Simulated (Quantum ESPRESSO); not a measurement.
# Hf2CO2 MXene, 1 layer, stepped through biaxial strain, part 2 of 7

What law, if any, do the results for Hf2CO2 MXene, 1 layer follow against biaxial strain?

Quantum ESPRESSO 7.5; plane-wave DFT, PBE, GBRV ultrasoft pseudopotentials.

So far. Step 2 (Variable-cell relaxation of the reference):  The last row is no step: it is a fresh SCF in the final cell with a new plane-wave basis, -0 meV from the row before.

## (3) Relaxation with pw.x, -4 %

The input, m0.relax.in:

```
&control
  prefix = 'm0.relax'
  outdir = './out'
  pseudo_dir = './pseudo'
  nstep = 40
  forc_conv_thr = 0.0003
  calculation = 'relax'
  tstress = .true.
/
&system
  ibrav = 0
  nat = 5
  ntyp = 3
  ecutwfc = 50
  ecutrho = 250
  occupations = 'smearing'
  smearing = 'fd'
  degauss = 0.002
/
&electrons
  conv_thr = 1e-09
  mixing_beta = 0.4
  electron_maxstep = 120
  mixing_mode = 'plain'
/
&ions
/
ATOMIC_SPECIES
  O   15.9990  o_pbe_v1.2.uspp.F.UPF
  Hf  178.4900  hf_pbe_v1.uspp.F.UPF
  C   12.0110  c_pbe_v1.2.uspp.F.UPF
CELL_PARAMETERS angstrom
  3.14110491648000 0.00000000000000 0.00000000000000
  -1.57055245824000 2.72027665344000 0.00000000000000
  0.00000000000000 0.00000000000000 19.95294679600000
ATOMIC_POSITIONS crystal
  O   0.333333333300 0.666666666700 0.384322721400
  Hf  0.666666666700 0.333333333300 0.430915937300
  C   0.000000000000 0.000000000000 0.500000000000
  Hf  0.333333333300 0.666666666700 0.569084062700
  O   0.666666666700 0.333333333300 0.615677278600
K_POINTS automatic
  12 12 1 0 0 0
```

Command:

```console
$ OMP_NUM_THREADS=1 mpirun -n 4 pw.x -nk 4 -in m0.relax.in > m0.relax.out
```

What it wrote:

```text
[banner, memory and clock lines left out]
Program PWSCF v.7.5 starts
[citation notice left out]

[...]
Message from routine setup:
[...]
bravais-lattice index     =            0
     lattice parameter (alat)  =       5.9358  a.u.
     unit-cell volume          =    1150.5332 (a.u.)^3
     number of atoms/cell      =            5
     number of atomic types    =            3
     number of electrons       =        40.00
     number of Kohn-Sham states=           24
     kinetic-energy cutoff     =      50.0000  Ry
     charge density cutoff     =     250.0000  Ry
     scf convergence threshold =      1.0E-09
     mixing beta               =       0.4000
     number of iterations used =            8  plain     mixing
     energy convergence thresh.=      1.0E-04
     force convergence thresh. =      3.0E-04
     Exchange-correlation= SLA  PW   PBE  PBE
                           (   1   4   3   4   0   0   0)
     nstep                     =           40

[...]
PseudoPot. # 1 for O  read from file:
     ./pseudo/o_pbe_v1.2.uspp.F.UPF
     Pseudo is Ultrasoft + core correction, Zval =  6.0
     Generated by new atomic code, or converted to UPF format
     Using radial grid of  737 points,  5 beta functions with:
                l(1) =   0
                l(2) =   0
                l(3) =   1
                l(4) =   1
                l(5) =   2
     Q(r) pseudized with  8 coefficients,  rinner =    0.900   0.900   0.900
                                                       0.900   0.900

     PseudoPot. # 2 for Hf read from file:
     ./pseudo/hf_pbe_v1.uspp.F.UPF
     Pseudo is Ultrasoft + core correction, Zval = 12.0
     Generated by new atomic code, or converted to UPF format
     Using radial grid of  921 points,  8 beta functions with:
                l(1) =   0
                l(2) =   0
                l(3) =   0
                l(4) =   1
                l(5) =   1
                l(6) =   2
                l(7) =   2
                l(8) =   3
     Q(r) pseudized with  6 coefficients,  rinner =    1.200   1.200   1.200
                                                       1.200   1.200   1.200
                                                       1.200

     PseudoPot. # 3 for C  read from file:
     ./pseudo/c_pbe_v1.2.uspp.F.UPF
     Pseudo is Ultrasoft + core correction, Zval =  4.0
     Generated by new atomic code, or converted to UPF format
     Using radial grid of  721 points,  4 beta functions with:
                l(1) =   0
                l(2) =   0
                l(3) =   1
                l(4) =   1
     Q(r) pseudized with  8 coefficients,  rinner =    1.100   1.100   1.100

     atomic species   valence    mass     pseudopotential
     O                 6.00    15.99900     O ( 1.00)
     Hf               12.00   178.49000     Hf( 1.00)
     C                 4.00    12.01100     C ( 1.00)

     12 Sym. Ops., with inversion, found

[...]
number of k points=    19  Fermi-Dirac smearing, width (Ry)=  0.0020
[...]
Dense  grid:    76659 G-vectors     FFT dimensions: (  30,  30, 192)

     Smooth grid:    55051 G-vectors     FFT dimensions: (  27,  27, 180)

     Check: negative core charge=   -0.000007

     Initial potential from superposition of free atoms

     starting charge      36.0000, renormalised to      40.0000

     negative rho (up, down):  2.429E-01 0.000E+00
     Starting wfcs are   38 randomized atomic wfcs

     per-process dynamical memory:    78.9 Mb

     Self-consistent Calculation

     iteration #  1     ecut=    50.00 Ry     beta= 0.40
     Davidson diagonalization with overlap
     ethr =  1.00E-02,  avg # of iterations =  2.6

     negative rho (up, down):  2.318E-01 0.000E+00

     total energy              =    -393.50265594 Ry
     estimated scf accuracy    <       4.93295765 Ry

     iteration #  2     ecut=    50.00 Ry     beta= 0.40
[...]
negative rho (up, down):  2.298E-01 0.000E+00

[...]
total energy              =    -394.25138972 Ry
     estimated scf accuracy    <       1.58540089 Ry

     iteration #  3     ecut=    50.00 Ry     beta= 0.40
[...]
negative rho (up, down):  2.298E-01 0.000E+00

[...]
total energy              =    -394.52126173 Ry
     estimated scf accuracy    <       0.20815990 Ry

     iteration #  4     ecut=    50.00 Ry     beta= 0.40
[...]
negative rho (up, down):  2.314E-01 0.000E+00

[...]
total energy              =    -394.54065242 Ry
     estimated scf accuracy    <       0.01775080 Ry

     iteration #  5     ecut=    50.00 Ry     beta= 0.40
[...]
negative rho (up, down):  2.329E-01 0.000E+00

[...]
total energy              =    -394.54433037 Ry
     estimated scf accuracy    <       0.00269362 Ry

     iteration #  6     ecut=    50.00 Ry     beta= 0.40
[...]
negative rho (up, down):  2.342E-01 0.000E+00

[...]
total energy              =    -394.54488366 Ry
     estimated scf accuracy    <       0.00027480 Ry

[...]
iteration # 10     ecut=    50.00 Ry     beta= 0.40
[...]
negative rho (up, down):  2.343E-01 0.000E+00

[...]
total energy              =    -394.54489020 Ry
     estimated scf accuracy    <       0.00000007 Ry

     iteration # 11     ecut=    50.00 Ry     beta= 0.40
[...]
negative rho (up, down):  2.343E-01 0.000E+00

[...]
total energy              =    -394.54489019 Ry
     estimated scf accuracy    <       0.00000010 Ry

     iteration # 12     ecut=    50.00 Ry     beta= 0.40
[...]
negative rho (up, down):  2.343E-01 0.000E+00

[...]
total energy              =    -394.54489021 Ry
     estimated scf accuracy    <          2.2E-09 Ry

     iteration # 13     ecut=    50.00 Ry     beta= 0.40
[...]
negative rho (up, down):  2.343E-01 0.000E+00

[...]
End of self-consistent calculation

          k = 0.0000 0.0000 0.0000 (  6901 PWs)   bands (ev):

   -59.9600 -59.9406 -29.0917 -28.7507 -28.4411 -28.4411 -28.4146 -28.4146
   -17.6183 -17.4860  -9.0667  -4.7510  -3.9810  -3.9810  -3.6613  -3.6613
[...]
negative rho (up, down):  2.343E-01 0.000E+00

     Forces acting on atoms (cartesian axes, Ry/au):

     atom    1 type  1   force =     0.00000000    0.00000000   -0.04632513
     atom    2 type  2   force =     0.00000000    0.00000000    0.02461996
     atom    3 type  3   force =     0.00000000    0.00000000    0.00000000
     atom    4 type  2   force =     0.00000000    0.00000000   -0.02461996
     atom    5 type  1   force =     0.00000000    0.00000000    0.04632513

     Total force =     0.074191     Total SCF correction =     0.000048

     Computing stress (Cartesian axis) and pressure

     negative rho (up, down):  2.343E-01 0.000E+00
          total   stress  (Ry/bohr**3)                   (kbar)     P=       82.85
   0.00072432  -0.00000000   0.00000000          106.55       -0.00        0.00
   0.00000000   0.00072432  -0.00000000            0.00      106.55       -0.00
   0.00000000  -0.00000000   0.00024100            0.00       -0.00       35.45

     BFGS Geometry Optimization
     Energy error            =      5.5E-03 Ry
     Gradient error          =      4.6E-02 Ry/Bohr

     number of scf cycles    =   1
     number of bfgs steps    =   0

     energy             new  =    -394.5448902153 Ry

     new trust radius        =       0.0463251341 bohr
     new conv_thr            =       0.0000000010 Ry

ATOMIC_POSITIONS (crystal)
O                0.3333333333        0.6666666667        0.3830941207
Hf               0.6666666667        0.3333333333        0.4315688894
C                0.0000000000        0.0000000000        0.5000000000
Hf               0.3333333333        0.6666666667        0.5684311106
O                0.6666666667        0.3333333333        0.6169058793

[...]
NEW-OLD atomic charge density approx. for the potential

     Check: negative core charge=   -0.000007

     negative rho (up, down):  2.317E-01 0.000E+00

     per-process dynamical memory:   115.6 Mb

[...]
!    total energy              =    -394.54839300 Ry
[...]
Total force =     0.034627     Total SCF correction =     0.000070
[...]
number of bfgs steps    =   1
[...]
energy             new  =    -394.5483930047 Ry
[...]
new trust radius        =       0.0428152699 bohr
[...]
!    total energy              =    -394.54998111 Ry
[...]
Total force =     0.028589     Total SCF correction =     0.000013
[...]
number of bfgs steps    =   2
[...]
energy             new  =    -394.5499811058 Ry
[...]
new trust radius        =       0.0470967969 bohr
[...]
!    total energy              =    -394.55122522 Ry
[...]
Total force =     0.018889     Total SCF correction =     0.000011
[...]
number of bfgs steps    =   3
[...]
energy             new  =    -394.5512252159 Ry
[...]
new trust radius        =       0.0300203420 bohr
[...]
!    total energy              =    -394.55161447 Ry
[...]
Total force =     0.005550     Total SCF correction =     0.000004
[...]
number of bfgs steps    =   4
[...]
energy             new  =    -394.5516144674 Ry
[...]
new trust radius        =       0.0039189088 bohr
[...]
!    total energy              =    -394.55163032 Ry
[...]
Total force =     0.001195     Total SCF correction =     0.000018
[...]
number of bfgs steps    =   5
[...]
energy             new  =    -394.5516303212 Ry
[...]
new trust radius        =       0.0008470453 bohr
[...]
Self-consistent Calculation

     iteration #  1     ecut=    50.00 Ry     beta= 0.40
     Davidson diagonalization with overlap
     ethr =  1.00E-06,  avg # of iterations =  2.0

     Threshold (ethr) on eigenvalues was too large:
     Diagonalizing with lowered threshold

     Davidson diagonalization with overlap
     ethr =  1.52E-09,  avg # of iterations =  3.1

     negative rho (up, down):  2.352E-01 0.000E+00

     total energy              =    -394.55163077 Ry
     estimated scf accuracy    <       0.00000103 Ry

[...]
iteration #  8     ecut=    50.00 Ry     beta= 0.40
[...]
negative rho (up, down):  2.352E-01 0.000E+00

[...]
End of self-consistent calculation

          k = 0.0000 0.0000 0.0000 (  6901 PWs)   bands (ev):

   -60.3446 -60.3276 -29.4141 -29.0975 -28.7976 -28.7976 -28.7745 -28.7745
   -17.6262 -17.5074  -9.4650  -4.9378  -3.8480  -3.8480  -3.5415  -3.5296
    -3.5296  -0.5543   1.1796   1.1796   3.6324   3.6601   3.6601   5.2214

          k = 0.0000 0.0962 0.0000 (  6911 PWs)   bands (ev):

   -60.3408 -60.3242 -29.3955 -29.1013 -28.8553 -28.8421 -28.8130 -28.7852
   -17.5671 -17.4647  -9.4567  -4.8533  -3.9384  -3.7816  -3.6848  -3.4849
    -3.3262  -0.3766   0.5546   0.9335   3.3963   3.9586   3.9594   5.2696

[...]
the Fermi energy is     1.4971 ev

!    total energy              =    -394.55163113 Ry
     estimated scf accuracy    <          2.1E-12 Ry
     smearing contrib. (-TS)   =      -0.00000001 Ry
     internal energy E=F+TS    =    -394.55163112 Ry

     The total energy is F=E-TS. E is the sum of the following terms:
     one-electron contribution =   -2035.77994618 Ry
     hartree contribution      =    1021.77604948 Ry
     xc contribution           =    -170.13916106 Ry
     ewald contribution        =     789.59142663 Ry

     convergence has been achieved in   8 iterations

     negative rho (up, down):  2.352E-01 0.000E+00

     Forces acting on atoms (cartesian axes, Ry/au):

     atom    1 type  1   force =     0.00000000    0.00000000    0.00003190
     atom    2 type  2   force =    -0.00000000   -0.00000000   -0.00000603
     atom    3 type  3   force =     0.00000000   -0.00000000    0.00000000
     atom    4 type  2   force =     0.00000000    0.00000000    0.00000603
     atom    5 type  1   force =     0.00000000   -0.00000000   -0.00003190

     Total force =     0.000046     Total SCF correction =     0.000005
     SCF correction compared to forces is large: reduce conv_thr to get better values

     Computing stress (Cartesian axis) and pressure

     negative rho (up, down):  2.352E-01 0.000E+00
          total   stress  (Ry/bohr**3)                   (kbar)     P=       55.62
   0.00056681  -0.00000000   0.00000000           83.38       -0.00        0.00
   0.00000000   0.00056681   0.00000000            0.00       83.38        0.00
   0.00000000   0.00000000   0.00000061            0.00        0.00        0.09

     Energy error            =      8.1E-07 Ry
     Gradient error          =      3.2E-05 Ry/Bohr

     bfgs converged in   7 scf cycles and   6 bfgs steps
     (criteria: energy <  1.0E-04 Ry, force <  3.0E-04 Ry/Bohr)

     End of BFGS Geometry Optimization

     Final energy             =    -394.5516311346 Ry

     File ./out/m0.relax.bfgs deleted, as requested
Begin final coordinates

ATOMIC_POSITIONS (crystal)
O                0.3333333333        0.6666666667        0.3799236660
Hf               0.6666666667        0.3333333333        0.4299609926
C               -0.0000000000        0.0000000000        0.5000000000
Hf               0.3333333333        0.6666666667        0.5700390074
O                0.6666666667        0.3333333333        0.6200763340
End final coordinates

[...]
```

Wall time 3 min (4 MPI ranks of Arm Neoverse V1, shared host); peak memory 0.98 GiB.

Relaxation path:

```csv
step,energy less that of the first step (eV),largest force (eV/Å)
1,0.0000,1.1911
2,-0.0477,0.5652
3,-0.0693,0.4562
4,-0.0862,0.3424
5,-0.0915,0.0924
6,-0.0917,0.0177
7,-0.0917,0.0008
```

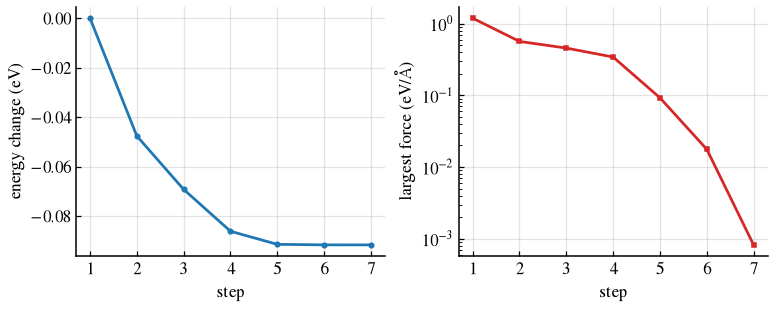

Energy and largest force along the relaxation.

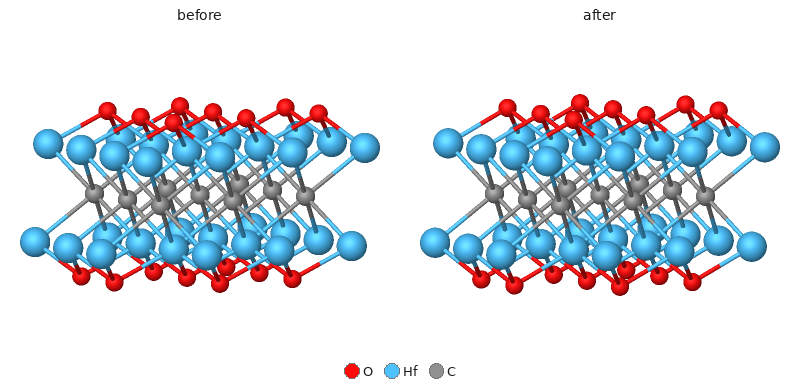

Before and after, at one scale.

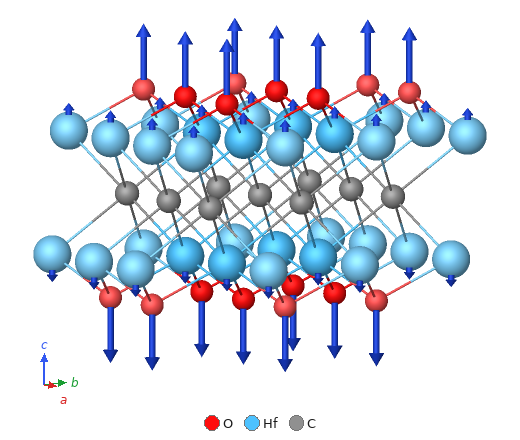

Displacements in the relaxation, exaggerated; the longest in the cell stands for 0.09 Å. 2×2×1 cells are drawn. Some periodic images of atoms are drawn too.

The atoms that moved most (Å):

| atom | dx | dy | dz | length |
| --- | --- | --- | --- | --- |
| O5 | 0.000 | 0.000 | 0.088 | 0.088 |
| O1 | 0.000 | 0.000 | -0.088 | 0.088 |
| Hf4 | 0.000 | 0.000 | 0.019 | 0.019 |
| Hf2 | 0.000 | 0.000 | -0.019 | 0.019 |

The relaxed structure:

```cif
data_structure
_symmetry_space_group_name_H-M 'P 1'
_symmetry_Int_Tables_number 1
_cell_length_a 3.1411
_cell_length_b 3.1411
_cell_length_c 19.9529
_cell_angle_alpha 90.000
_cell_angle_beta 90.000
_cell_angle_gamma 120.000
_cell_volume 170.49
loop_
_atom_site_label
_atom_site_type_symbol
_atom_site_fract_x
_atom_site_fract_y
_atom_site_fract_z
_atom_site_occupancy
O1 O 0.33333 0.66667 0.37992 1
Hf2 Hf 0.66667 0.33333 0.42996 1
C3 C 0.00000 0.00000 0.50000 1
Hf4 Hf 0.33333 0.66667 0.57004 1
O5 O 0.66667 0.33333 0.62008 1
```

The relaxation lowers the energy by 18 meV an atom.

Numbers from this step:

```
free energy  : -5368.1484 eV
Fermi energy : 1.497 eV
```

(Continued in part 3 of 7.)

[Logs are printed without paths, hosts, clocks, repeated set-up lines and the standing remarks that a program may print on its own settings, such as how far it seeks lower states.]

[Hosts, paths, dates, database ids (printed as entryN), source tags and the programs' standing remarks are cut or masked in the printed files.]

[Maps of the electrostatic potential energy from the unnamed code leave out the sawtooth potential of an applied field or a dipole correction, so their vacuum need not be flat; planar profiles and work functions include it.]
